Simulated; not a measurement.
# F-CC-F chair bilayer, AA: dipole of the cell against applied field, fitted and tested on a withheld row

System: F-CC-F chair bilayer, AA, 4 F and 4 C in the cell. Cell as run: a = 2.598, b = 2.598, c = 27.174 Å, angles 90.0, 90.0, 120.0°, 8 atoms. From the study “F-CC-F chair bilayer (AA) in a perpendicular field”.

Method: plane-wave DFT, PBE-D3(BJ), built-in PAW; response to a field along the normal, atoms held. The program's warnings: xc potential rough in thin density. Semilocal functionals give gaps that are too small, and excitons are not included.

The table, with one value held back:

```tsv
applied field (V/Å)	dipole of the cell (e·Å)
-0.1	-0.02226
0	0.00000
0.1	0.02226
0.2	?
0.3	0.06678
```

Q: What dipole of the cell should the row at applied field = 0.2 V/Å hold? Fit a suitable law to the other rows.

**Law.** In a weak field the induced dipole is proportional to the field, so the points should lie on a straight line whose intercept is the permanent dipole. In symbols, p = c0 + c1 F, with dipole of the cell in e·Å.

**Fit.** Least squares on 4 rows: the means are 0.075 for F and 0.016695 for the value; the sums about the means are Sxx = 0.0875 and Sxy = 0.0194775. So c1 = Sxy/Sxx = 0.2226 and c0 = 0.016695 − c1 × 0.075 = 0.

```tsv
applied field (V/Å)	computed	fit	computed − fit
-0.1	-0.02226	-0.022260	0.000000
0	0.00000	0.000000	0.000000
0.1	0.02226	0.022260	0.000000
0.3	0.06678	0.066780	0.000000
```

The slope, 0.223 e Å²/V, is the response of the cell; times 14.40 eV Å it is a polarisability volume α of 3.21 Å³. Over the cell's area of 5.845 Å², 4πα/A = 6.89 Å, which in a slab model is d (1 − 1/ε).

**Prediction.** At applied field = 0.2 V/Å the law predicts 0.044520 e·Å. The computed value is 0.04452 e·Å, within one unit of its last digit of the prediction. The row lies between fitted rows, so this is an interpolation. The miss is of the size of the rounding of the printed values.

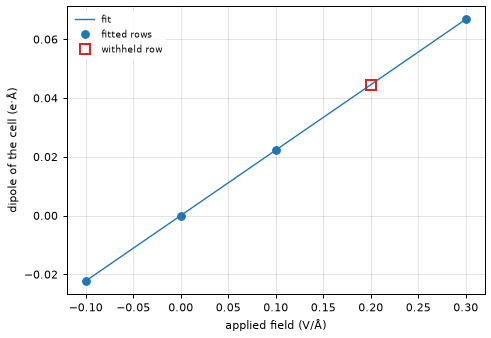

The rows, the fitted law and the withheld row.

Wall times in the study that this comes from, which may hold more runs than are used here (PBE-D3(BJ), CF, 8 atoms, k-mesh 24×24×1, cutoff 420 eV), all on 2 threads of Intel Xeon at 2.50GHz (Skylake/Cascade Lake), shared host:

| run | runs | wall time |
| --- | --- | --- |
| SCF, bands and DOS | 1 | 53 s |
| SCF and bands | 4 | 53 to 55 s each |

[Logs are printed without paths, hosts, clocks, repeated set-up lines and the standing remarks that a program may print on its own settings, such as how far it seeks lower states.]

[Hosts, paths, dates, database ids (printed as entryN), source tags and the programs' standing remarks are cut or masked in the printed files.]

[Maps of the electrostatic potential energy from the program leave out the sawtooth potential of an applied field or a dipole correction, so their vacuum need not be flat; planar profiles and work functions include it.]
